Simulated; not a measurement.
# CsZnH3: one candidate of a structure search

Where does this trial cell of CsZnH3 go when cell and atoms are let free?

Program: an electronic-structure code. Level of theory: DFT PBE, scalar-relativistic, plane waves, PAW. These are calculated values, not measurements.

## 1. The starting structure

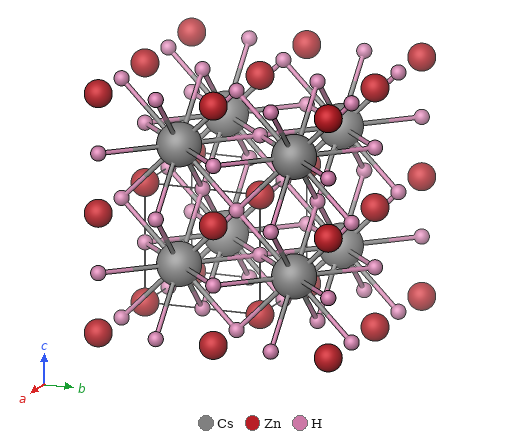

The starting structure, seen slightly off an axis (caesium grey, zinc red, hydrogen pink). 2×2×2 cells are drawn. Atoms on the faces are drawn again on the opposite ones.

Structure file:

```
Cs Zn H
1.0
     4.60287    0.00000    0.00000
     0.00000    4.60287    0.00000
     0.00000    0.00000    4.60287
Cs Zn H
1 1 3
Direct
  0.50000 0.50000 0.50000
  0.00000 0.00000 0.00000
  0.50000 0.00000 0.00000
  0.00000 0.50000 0.00000
  0.00000 0.00000 0.50000
```

Recipe of the guess: perovskite family, tilts a0a0a0 (Pm-3m, No. 221). Lengths come from tabulated atomic sizes and are only a guess.

## 2. Probe: one point on a coarse mesh

The input, input.yaml:

```yaml
crystal:
  lattice:
    - [4.60287276, 0.0, 0.0]
    - [0.0, 4.60287276, 0.0]
    - [0.0, 0.0, 4.60287276]
  atoms:
    - { symbol: Cs, position: [0.5, 0.5, 0.5] }
    - { symbol: Zn, position: [0.0, 0.0, 0.0] }
    - { symbol: H, position: [0.5, 0.0, 0.0] }
    - { symbol: H, position: [0.0, 0.5, 0.0] }
    - { symbol: H, position: [0.0, 0.0, 0.5] }
basis:
  ecutwfc: 420
kpoints:
  mp_grid: { grid: [4, 4, 4] }
hamiltonian:
  xc: pbe
scf:
  occupations: { method: gaussian, width: 0.1 }
  lower_state_search: "off"
output:
  forces: true
  stress: true
  eigenvalues: true
```

Run with:

```sh
$ dft run input.yaml --threads 1 --pin off --max-ram 2048MiB --backend cpu --events-out ev --progress --plain --runs-dir out
```

The log of the run, cut to the lines that bear on the results:

```text
Warning: RAYON_NUM_THREADS=1 ignored (pool sized by the plan → 1); use --threads N
[...]
Pseudopotentials: kind: paw
Pseudopotential: Cs, paw, valence charge 9, recommended cutoff 420 eV (normal), Cs.paw
Pseudopotential: Zn, paw, valence charge 12, recommended cutoff 420 eV (normal), Zn.paw
Pseudopotential: H, paw, valence charge 1, recommended cutoff 420 eV (normal), H.paw
Functional definition: PBE
[...]
Crystal: 5 atoms, lattice volume = 97.518 Å³
Basis set: ecut = 420 eV, 1935 PW (Γ), exchange–correlation on 64×64×64 points (8 copies of the dense FFT grid, shifted against one another)
Bands: 17, of which v1, the nominal top of the filled ones, is band 12 counted from 1 (11 counted from 0)
Symmetry: 48 space group operations
Space group: Pm-3m (ITA 221), of the structure as read, at distance tolerance 4.6e-5 Å
k-points: 10 of 64
[...]
SCF iter   1: F=—  HF=-9036.347081 eV  |F-HF|=—  |Δ(HF+E_count)|=         —  Δρ=1.07e-3  dr2=1.56e-3  ethr=1.77e-3  ⟨swp⟩=6.0  Hψ=897  notcnv=0
[...]
SCF iter   6: F=-9036.346682 eV  HF=-9036.346682 eV  |F-HF|=6.52e-9  |Δ(HF+E_count)|=   6.03e-7  Δρ=6.64e-6  dr2=4.88e-8  ethr=4.17e-10  ⟨swp⟩=5.7  Hψ=862  notcnv=0
[...]
SCF converged after 6 iterations
Free energy (F): -9036.346682 eV
[...]
E sigma→0 (E₀):  -9036.345419 eV
Entropy (-TS):   -0.002526 eV (-0.505 meV/atom)
Fermi energy:    2.865784 eV
[...]
--- Forces (eV/Å), atoms counted from 1 ---
  atom   1  Cs     0.00000000    -0.00000000     0.00000000
  atom   2  Zn    -0.00000000     0.00000000    -0.00000000
  atom   3  H     -0.00000000    -0.00000000     0.00000000
  atom   4  H      0.00000000    -0.00000000    -0.00000000
  atom   5  H      0.00000000     0.00000000     0.00000000
[...]
--- Stress (GPa, compression-positive) ---
       -6.382620       0.000000       0.000000
        0.000000      -6.382620      -0.000000
        0.000000       0.000000      -6.382620
  P = ⅓ Tr σ = -6.3826 GPa (-63.826 kbar)
--- Band table (eV; the first three rows and the last of 10) ---
  k-point 0: bands = ["-17.8000", "-4.5155", "-4.5155", "-4.5155", "-3.4454", "-3.4454", "-3.2957", "-3.2957", "-3.2957", "-2.1756", "2.5357", "2.5357", "7.0360", "7.0360", "7.0360", "8.0276", "9.1355"]
[...]
```

Run time: 1.5 s. Hardware: 1 thread of Arm Neoverse V1, shared host; peak memory 0.32 GiB.

The probe gives pressure -6.4 GPa, largest force 0.00 eV/Å, gap on this mesh none (metal). A guess like this is first relaxed loosely on the coarse mesh.

## 3. A loose first relaxation

Changes to input.yaml since step 2:

```diff
@@ -24 +24,6 @@
   eigenvalues: true
+relax:
+  adjacent_minimum: "off"
+  f_tol: 0.04
+  max_steps: 70
+  cell: { stress_tol: 0.4 }
```

Run with:

```sh
$ dft run input.yaml --threads 1 --pin off --max-ram 2048MiB --backend cpu --events-out ev --progress --plain --runs-dir out
```

The log of the run:

```text
Warning: RAYON_NUM_THREADS=1 ignored (pool sized by the plan → 1); use --threads N
Engine: dft, aarch64-unknown-linux-gnu
[... 5 set-up lines as earlier in the session ...]
  parameter kappa = 0.804
  parameter beta = 0.06672455060314922
  exchange = pbe_x(kappa = kappa, mu = beta*pi^2/3)
  correlation = pbe_c(beta = beta)
Crystal: 5 atoms, lattice volume = 97.518 Å³
Basis set: ecut = 420 eV, 1935 PW (Γ), exchange–correlation on 64×64×64 points (8 copies of the dense FFT grid, shifted against one another)
Bands: 17, of which v1, the nominal top of the filled ones, is band 12 counted from 1 (11 counted from 0)
[... 2 set-up lines as earlier in the session ...]
k-points: 10 of 64
Non-local potential: Cs, projectors of the file, l = 0: 3, l = 1: 2, l = 2: 2, l = 3: 2
Non-local potential: Zn, projectors of the file, l = 0: 2, l = 1: 2, l = 2: 3, l = 3: 1
Non-local potential: H, projectors of the file, l = 0: 2, l = 1: 1
PAW form: soft (Blöchl's): semilocal exchange-correlation on the pseudo side does not see the compensation charge
PAW one-centre angular grid: Cs, 194 points (default); XC on 64 Gauss nodes
PAW one-centre angular grid: Zn, 590 points (default); XC on 64 Gauss nodes
PAW one-centre angular grid: H, 110 points (default); XC on 64 Gauss nodes
Initial density: superposition of atomic densities (neutral atoms: chi_scale 0, normalization atom), corrected by the library's trained network
Initial wavefunctions: pseudopotential atomic-orbital guess
Functional: x = pbe(κ = 0.804, μ = 0.2195149727645171), c = pbe(β = 0.06672455060314922)
SCF iter   1: F=—  HF=-9036.347081 eV  |F-HF|=—  |Δ(HF+E_count)|=         —  Δρ=1.07e-3  dr2=1.56e-3  ethr=1.77e-3  ⟨swp⟩=6.0  Hψ=897  notcnv=0
preconditioner: auto → Resta (q_TF=auto, 2.160 Å⁻¹)  ε∞=4.0  [insulator: Δε(μ)=0.427 eV  Ē_g=10.209 eV  σ=0.100 eV  W_gap=0.67  n_scr=18 (ndim 8)  ℏωp=17.6 eV  f_vac=0.000  D(μ)=0.51/eV (n_scr^D=0)  ε∞_Penn≈4.0]
SCF iter   2: F=—  HF=-9036.346624 eV  |F-HF|=—  |Δ(HF+E_count)|=   4.56e-4  Δρ=5.29e-4  dr2=4.97e-4  ethr=6.48e-6  ⟨swp⟩=2.7  Hψ=368  notcnv=0
SCF iter   3: F=—  HF=-9036.346665 eV  |F-HF|=—  |Δ(HF+E_count)|=   4.07e-5  Δρ=2.12e-4  dr2=3.22e-5  ethr=2.07e-6  ⟨swp⟩=3.0  Hψ=263  notcnv=0  defer=1
SCF iter   4: F=—  HF=-9036.346696 eV  |F-HF|=—  |Δ(HF+E_count)|=   3.06e-5  Δρ=1.87e-4  dr2=2.05e-5  ethr=1.34e-7  ⟨swp⟩=2.0  Hψ=247  notcnv=0
SCF iter   5: F=—  HF=-9036.346682 eV  |F-HF|=—  |Δ(HF+E_count)|=   1.40e-5  Δρ=2.73e-5  dr2=9.59e-7  ethr=8.55e-8  ⟨swp⟩=2.0  Hψ=235  notcnv=0  defer=1
SCF iter   6: F=-9036.346682 eV  HF=-9036.346682 eV  |F-HF|=6.52e-9  |Δ(HF+E_count)|=   6.03e-7  Δρ=6.64e-6  dr2=4.88e-8  ethr=4.17e-10  ⟨swp⟩=5.7  Hψ=862  notcnv=0
SCF 1 converged in 6 iterations: F = -9036.346682 eV  dr2 = 4.88e-8
relax step   1: F+E_penalty+E_count = -9036.34668215 eV  Δ(F+E_penalty+E_count) = +0.000e0 eV  max|allowed force component| = 8.020e-31 eV/Å  Δτ_max = 0.0000 Å  P = -6.383 GPa  Ω = 97.518 Å³  (6 SCF iters, dr2 threshold 1.00e-7 eV, accepted)
Crystal: 5 atoms, lattice volume = 83.940 Å³
Basis set: ecut = 420 eV, 1647 PW (Γ), exchange–correlation on 64×64×64 points (8 copies of the dense FFT grid, shifted against one another)
Initial density: handed on by an earlier stage of this run
Initial wavefunctions: those handed on with the density
iter 1 solved again at ethr=3.03e-4 eV; its pass at ethr=3.10e-3 eV (dr2=7.27e-2 eV) is discarded
SCF iter   1: F=—  HF=-9036.863514 eV  |F-HF|=—  |Δ(HF+E_count)|=         —  Δρ=8.82e-3  dr2=7.31e-2  ethr=3.03e-4  ⟨swp⟩=1.0  Hψ=1129  notcnv=0
preconditioner: auto → Resta (q_TF=auto, 2.214 Å⁻¹)  ε∞=4.4  [insulator: Δε(μ)=0.613 eV  Ē_g=10.372 eV  σ=0.100 eV  W_gap=0.67  n_scr=18 (ndim 8)  ℏωp=19.0 eV  f_vac=0.000  D(μ)=0.49/eV (n_scr^D=0)  ε∞_Penn≈4.4]
SCF iter   2: F=—  HF=-9036.843234 eV  |F-HF|=—  |Δ(HF+E_count)|=   2.03e-2  Δρ=3.08e-3  dr2=8.14e-3  ethr=3.03e-4  ⟨swp⟩=2.0  Hψ=295  notcnv=0
SCF iter   3: F=—  HF=-9036.839379 eV  |F-HF|=—  |Δ(HF+E_count)|=   3.86e-3  Δρ=1.65e-3  dr2=3.14e-3  ethr=3.39e-5  ⟨swp⟩=2.0  Hψ=300  notcnv=0
SCF iter   4: F=—  HF=-9036.838501 eV  |F-HF|=—  |Δ(HF+E_count)|=   8.77e-4  Δρ=4.26e-4  dr2=7.35e-5  ethr=1.31e-5  ⟨swp⟩=2.1  Hψ=239  notcnv=0  defer=2
SCF iter   5: F=—  HF=-9036.838622 eV  |F-HF|=—  |Δ(HF+E_count)|=   1.20e-4  Δρ=7.49e-5  dr2=3.11e-6  ethr=3.06e-7  ⟨swp⟩=2.0  Hψ=266  notcnv=0  defer=2
SCF iter   6: F=-9036.838621 eV  HF=-9036.838621 eV  |F-HF|=9.66e-8  |Δ(HF+E_count)|=   4.42e-7  Δρ=1.59e-5  dr2=9.16e-8  ethr=2.08e-9  ⟨swp⟩=7.5  Hψ=859  notcnv=0
SCF 2 converged in 6 iterations: F = -9036.838621 eV  dr2 = 9.16e-8
relax step   2: F+E_penalty+E_count = -9036.83862130 eV  Δ(F+E_penalty+E_count) = -4.919e-1 eV  max|allowed force component| = 7.576e-30 eV/Å  Δτ_max = 0.0000 Å  P = -4.788 GPa  Ω = 83.940 Å³  energy of the carried Pulay correction = +5.766e-3 eV  (6 SCF iters, dr2 threshold 5.00e-7 eV, accepted)
Crystal: 5 atoms, lattice volume = 71.685 Å³
Basis set: ecut = 420 eV, 1365 PW (Γ), exchange–correlation on 64×64×64 points (8 copies of the dense FFT grid, shifted against one another)
iter 1 solved again at ethr=3.57e-4 eV; its pass at ethr=3.10e-3 eV (dr2=8.57e-2 eV) is discarded
SCF iter   1: F=—  HF=-9037.113494 eV  |F-HF|=—  |Δ(HF+E_count)|=         —  Δρ=1.11e-2  dr2=8.61e-2  ethr=3.57e-4  ⟨swp⟩=1.0  Hψ=1124  notcnv=0
preconditioner: auto → Resta (q_TF=auto, 2.273 Å⁻¹)  ε∞=4.2  [insulator: Δε(μ)=0.687 eV  Ē_g=12.012 eV  σ=0.100 eV  W_gap=0.67  n_scr=18 (ndim 8)  ℏωp=21.5 eV  f_vac=0.000  D(μ)=0.48/eV (n_scr^D=0)  ε∞_Penn≈4.2]
SCF iter   2: F=—  HF=-9037.089394 eV  |F-HF|=—  |Δ(HF+E_count)|=   2.41e-2  Δρ=3.72e-3  dr2=9.42e-3  ethr=3.57e-4  ⟨swp⟩=2.0  Hψ=297  notcnv=0
SCF iter   3: F=—  HF=-9037.084428 eV  |F-HF|=—  |Δ(HF+E_count)|=   4.97e-3  Δρ=2.20e-3  dr2=3.91e-3  ethr=3.92e-5  ⟨swp⟩=2.0  Hψ=342  notcnv=0  defer=1
SCF iter   4: F=—  HF=-9037.083205 eV  |F-HF|=—  |Δ(HF+E_count)|=   1.22e-3  Δρ=5.05e-4  dr2=6.90e-5  ethr=1.63e-5  ⟨swp⟩=2.0  Hψ=239  notcnv=0  defer=3
SCF iter   5: F=—  HF=-9037.083336 eV  |F-HF|=—  |Δ(HF+E_count)|=   1.31e-4  Δρ=8.07e-5  dr2=3.41e-6  ethr=2.87e-7  ⟨swp⟩=2.0  Hψ=269  notcnv=0  defer=3
SCF iter   6: F=-9037.083336 eV  HF=-9037.083336 eV  |F-HF|=1.56e-7  |Δ(HF+E_count)|=   6.02e-8  Δρ=1.81e-5  dr2=1.07e-7  ethr=2.08e-9  ⟨swp⟩=7.6  Hψ=874  notcnv=0
SCF 3 converged in 6 iterations: F = -9037.083336 eV  dr2 = 1.07e-7
relax step   3: F+E_penalty+E_count = -9037.08333639 eV  Δ(F+E_penalty+E_count) = -2.447e-1 eV  max|allowed force component| = 2.547e-30 eV/Å  Δτ_max = 0.0000 Å  P = -0.865 GPa  Ω = 71.685 Å³  energy of the carried Pulay correction = +1.177e-2 eV  (6 SCF iters, dr2 threshold 5.00e-7 eV, accepted)
Crystal: 5 atoms, lattice volume = 69.722 Å³
Basis set: ecut = 420 eV, 1357 PW (Γ), exchange–correlation on 64×64×64 points (8 copies of the dense FFT grid, shifted against one another)
iter 1 solved again at ethr=1.32e-5 eV; its pass at ethr=3.10e-3 eV (dr2=3.17e-3 eV) is discarded
SCF iter   1: F=—  HF=-9037.089974 eV  |F-HF|=—  |Δ(HF+E_count)|=         —  Δρ=2.22e-3  dr2=3.23e-3  ethr=1.32e-5  ⟨swp⟩=1.9  Hψ=1055  notcnv=0
preconditioner: auto → Resta (q_TF=auto, 2.284 Å⁻¹)  ε∞=4.2  [insulator: Δε(μ)=0.619 eV  Ē_g=12.240 eV  σ=0.100 eV  W_gap=0.67  n_scr=18 (ndim 8)  ℏωp=21.8 eV  f_vac=0.000  D(μ)=0.48/eV (n_scr^D=0)  ε∞_Penn≈4.2]
SCF iter   2: F=—  HF=-9037.089064 eV  |F-HF|=—  |Δ(HF+E_count)|=   9.11e-4  Δρ=7.17e-4  dr2=3.62e-4  ethr=1.32e-5  ⟨swp⟩=2.0  Hψ=244  notcnv=0
SCF iter   3: F=—  HF=-9037.088867 eV  |F-HF|=—  |Δ(HF+E_count)|=   1.97e-4  Δρ=4.42e-4  dr2=1.46e-4  ethr=1.51e-6  ⟨swp⟩=2.0  Hψ=247  notcnv=0
SCF iter   4: F=—  HF=-9037.088821 eV  |F-HF|=—  |Δ(HF+E_count)|=   4.58e-5  Δρ=1.01e-4  dr2=2.93e-6  ethr=6.07e-7  ⟨swp⟩=2.0  Hψ=247  notcnv=0
SCF iter   5: F=-9037.088826 eV  HF=-9037.088826 eV  |F-HF|=6.80e-9  |Δ(HF+E_count)|=   4.90e-6  Δρ=1.13e-5  dr2=7.81e-8  ethr=2.08e-9  ⟨swp⟩=6.5  Hψ=850  notcnv=0
SCF 4 converged in 5 iterations: F = -9037.088826 eV  dr2 = 7.81e-8
relax step   4: F+E_penalty+E_count = -9037.08882586 eV  Δ(F+E_penalty+E_count) = -5.489e-3 eV  max|allowed force component| = 7.435e-30 eV/Å  Δτ_max = 0.0000 Å  P = +0.164 GPa  Ω = 69.722 Å³  energy of the carried Pulay correction = +1.281e-2 eV  (5 SCF iters, dr2 threshold 5.00e-7 eV, accepted)
Basis set: ecut = 420 eV, 1357 PW (Γ), exchange–correlation on 60×60×60 points (8 copies of the dense FFT grid, shifted against one another)
Initial wavefunctions: pseudopotential atomic-orbital guess (no wavefunctions were taken with the density)
iter 1 solved again at ethr=8.61e-7 eV; its pass at ethr=3.10e-3 eV (dr2=2.07e-4 eV) is discarded
SCF iter   1: F=—  HF=-9037.081878 eV  |F-HF|=—  |Δ(HF+E_count)|=         —  Δρ=4.57e-4  dr2=2.25e-5  ethr=8.61e-7  ⟨swp⟩=2.0  Hψ=1236  notcnv=0
preconditioner: auto → Resta (q_TF=auto, 2.284 Å⁻¹)  ε∞=4.1  [insulator: Δε(μ)=0.599 eV  Ē_g=12.277 eV  σ=0.100 eV  W_gap=0.67  n_scr=18 (ndim 8)  ℏωp=21.8 eV  f_vac=0.000  D(μ)=0.48/eV (n_scr^D=0)  ε∞_Penn≈4.1]
SCF iter   2: F=—  HF=-9037.081959 eV  |F-HF|=—  |Δ(HF+E_count)|=   8.14e-5  Δρ=4.22e-4  dr2=4.94e-5  ethr=9.36e-8  ⟨swp⟩=2.0  Hψ=264  notcnv=0
SCF iter   3: F=—  HF=-9037.081997 eV  |F-HF|=—  |Δ(HF+E_count)|=   3.79e-5  Δρ=9.76e-5  dr2=8.40e-7  ethr=9.36e-8  ⟨swp⟩=2.0  Hψ=247  notcnv=0
SCF iter   4: F=—  HF=-9037.081999 eV  |F-HF|=—  |Δ(HF+E_count)|=   1.74e-6  Δρ=9.84e-6  dr2=1.02e-8  ethr=3.50e-9  ⟨swp⟩=2.0  Hψ=278  notcnv=0
SCF iter   5: F=-9037.081999 eV  HF=-9037.081999 eV  |F-HF|=5.44e-9  |Δ(HF+E_count)|=   1.76e-7  Δρ=2.90e-6  dr2=1.17e-9  ethr=1.33e-11  ⟨swp⟩=4.6  Hψ=629  notcnv=0
SCF 5 converged in 5 iterations: F = -9037.081999 eV  dr2 = 1.17e-9
relax step   5: F+E_penalty+E_count = -9037.08199879 eV  Δ(F+E_penalty+E_count) = +6.827e-3 eV  max|allowed force component| = 1.245e-29 eV/Å  Δτ_max = 0.0000 Å  P = +0.105 GPa  Ω = 69.722 Å³  stress off target by 1.05e-1 GPa  SCF on the basis re-selected at this cell (its energy is not comparable with the rows above)  (5 SCF iters)
basis re-selected at this cell: Δ(F+E_penalty+E_count) = +6.827e-3 eV, ΔP = -0.059 GPa vs the last step (what re-selecting the basis moved, of the pressure what is left beyond the Pulay correction that the steps carried, after the strain that the cell walked since its last selection, with what the two solves' SCF thresholds leave and, on support functions, any second-order correction that the steps lacked; it is no measure of the basis error at this ecutwfc). The dense FFT grid was sized anew with the basis: this SCF ran on 30×30×30 points, the steps before it on 32×32×32, so part of this shift can come from that change (see relax.cell in the input reference). This SCF's stress stands 1.05e-1 GPa from its target on what of the cell is left free (relax.cell.stress_tol is 4.00e-1 GPa) and its largest allowed force component is 1.25e-29 eV/Å (relax.f_tol is 4.00e-2 eV/Å): within both
SCF converged after 5 iterations
Free energy (F): -9037.081999 eV
Harris-Foulkes:  -9037.081999 eV  (|F-HF|=5.44e-9)
Internal energy: -9037.079588 eV  (E = F + TS)
E sigma→0 (E₀):  -9037.080794 eV
Entropy (-TS):   -0.002410 eV (-0.482 meV/atom)
Fermi energy:    5.924273 eV
--- Per-component energies (eV) ---
  E_band       = -24.810793
  E_kinetic    = 313.349098
  E_local      = -2159.629994  (includes V_loc(G=0)·N_el)
  E_nonlocal   = 648.808373
  E_hartree    = 903.442342
  E_xc         = -338.177596
  E_vxc        = -213.020415  (∫ρ·V_xc dr)
  E_paw        = -6897.000164  (= ΣΔE_a)
  E_vpaw       = -421.197591  (= ΣTr[D̂ρ^β])
  E_aug_tail   = -0.003498  (compensation charges beyond the density's cutoff)
  E_ewald      = -1507.868147
  E_smearing   = -0.002410  (= −TS)
  E_closure    = 0.000000  (closes the sum)
  Σ components = -9037.081999   (vs F -9037.081999, Δ=0.00e0)
--- Forces (eV/Å), atoms counted from 1 ---
  atom   1  Cs    -0.00000000     0.00000000    -0.00000000
  atom   2  Zn     0.00000000     0.00000000     0.00000000
  atom   3  H     -0.00000000     0.00000000     0.00000000
  atom   4  H     -0.00000000     0.00000000    -0.00000000
  atom   5  H      0.00000000     0.00000000     0.00000000
  max |Σ_I F_I| component: 1.66e-29 eV/Å
--- Stress (GPa, compression-positive) ---
        0.105379      -0.000000      -0.000000
       -0.000000       0.105379      -0.000000
       -0.000000      -0.000000       0.105379
  P = ⅓ Tr σ = 0.1054 GPa (1.054 kbar)
--- Band table (eV; the first three rows and the last of 10) ---
  k-point 0: bands = ["-14.7114", "-1.2857", "-1.2857", "-1.2857", "-0.7485", "-0.7485", "-0.4736", "-0.3490", "-0.3490", "-0.3490", "5.3488", "5.3488", "10.6226", "10.6226", "10.6226", "12.7429", "12.7429"]
  k-point 1: bands = ["-14.6632", "-2.4574", "-1.2665", "-1.2665", "-0.7373", "-0.5678", "-0.3472", "-0.2959", "-0.2959", "0.7553", "4.4831", "5.5886", "9.9172", "9.9172", "10.6581", "11.1882", "13.5713"]
  k-point 2: bands = ["-14.6137", "-3.0922", "-1.2496", "-1.2496", "-0.7264", "-0.4033", "-0.3456", "-0.2369", "-0.2369", "2.3835", "2.5696", "5.8938", "9.3126", "9.3126", "10.0846", "11.9268", "13.7303"]
  k-point 9: bands = ["-14.4516", "-2.0450", "-2.0450", "-2.0450", "-0.3570", "-0.3570", "-0.2277", "-0.2277", "-0.2277", "2.6067", "2.6067", "2.6067", "4.4827", "14.2059", "14.2059", "14.2059", "15.6700"]
--- Relaxed structure (4 steps of the walk, 4 accepted, 1 SCFs on fresh bases) ---
  F+E_penalty+E_count = -9037.08199879 eV   max|allowed force component| = 1.245e-29 eV/Å   (the final SCF, on the basis selected at the relaxed cell)
  cell:  # Å, volume = 69.7216 Å³
    - [4.115814892782185, 2.5378139371352633e-34, 8.9876730738071e-34]
    - [2.5378139371352633e-34, 4.115814892782185, 0.0]
    - [8.9876730738071e-34, 0.0, 4.115814892782185]
  atoms:
    - { symbol: Cs, position: [0.49999999999999994, 0.49999999999999994, 0.49999999999999994] }
    - { symbol: Zn, position: [-4.184191145036872e-36, 1.307559732819503e-36, -1.9027498387833132e-48] }
    - { symbol: H, position: [0.49999999999999994, -2.6151194655891463e-36, -1.9030084735856433e-48] }
    - { symbol: H, position: [-1.2901256030365978e-35, 0.49999999999999994, -1.9027498387833132e-48] }
    - { symbol: H, position: [-1.4644669007429244e-35, 8.717064885247446e-37, 0.49999999999999994] }
```

Wall time 7.8 s (1 thread of Arm Neoverse V1, shared host); peak memory 0.34 GiB.

Step by step:

| step | E - E(step 1) (eV/cell) | largest force component (eV/Å) | pressure (GPa) | volume (Å³) |
| --- | --- | --- | --- | --- |
| 1 | 0.0000 | 0.0000 | -6.38 | 97.52 |
| 2 | -0.4919 | 0.0000 | -4.79 | 83.94 |
| 3 | -0.7367 | 0.0000 | -0.86 | 71.69 |
| 4 | -0.7421 | 0.0000 | 0.16 | 69.72 |
| 5 | -0.7353 | 0.0000 | 0.11 | 69.72 |

Step 1 is the start. Step 5 repeats the geometry before it on a plane-wave basis chosen anew for that cell, so its energy need not be comparable with the rows above.

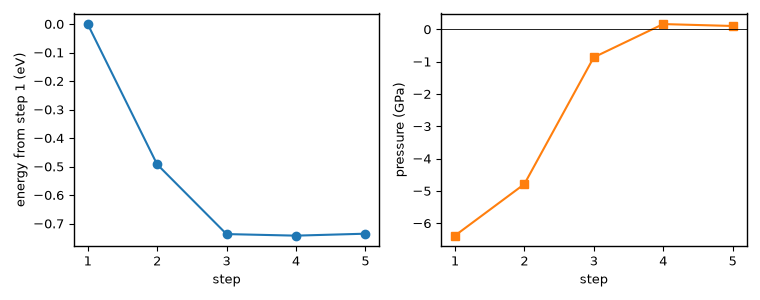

Energy and pressure along the relaxation.

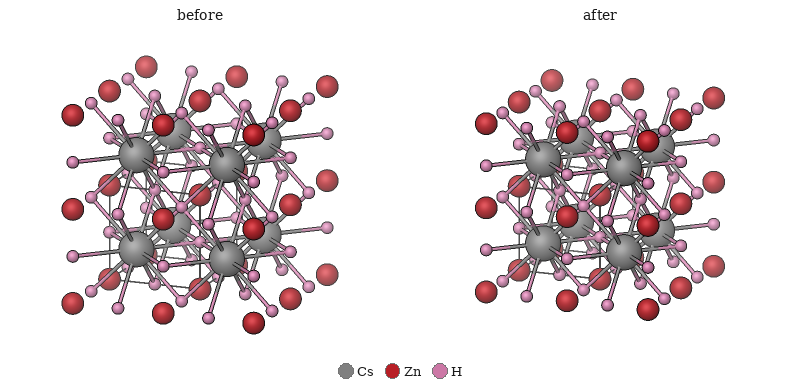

Before and after, at one scale.

|  | before | after | change |
| --- | --- | --- | --- |
| a (Å) | 4.603 | 4.116 | -10.6 % |
| b (Å) | 4.603 | 4.116 | -10.6 % |
| c (Å) | 4.603 | 4.116 | -10.6 % |
| volume (Å³/atom) | 19.50 | 13.94 | -28.5 % |
| shortest distance (Å) | 2.301 | 2.058 | -10.6 % |
| space group (0.01 Å) | Pm-3m | Pm-3m | same |

Forces and stress were held to the start's 48 operations: a distortion of lower symmetry was not tested.

[end of part 1 of 2]
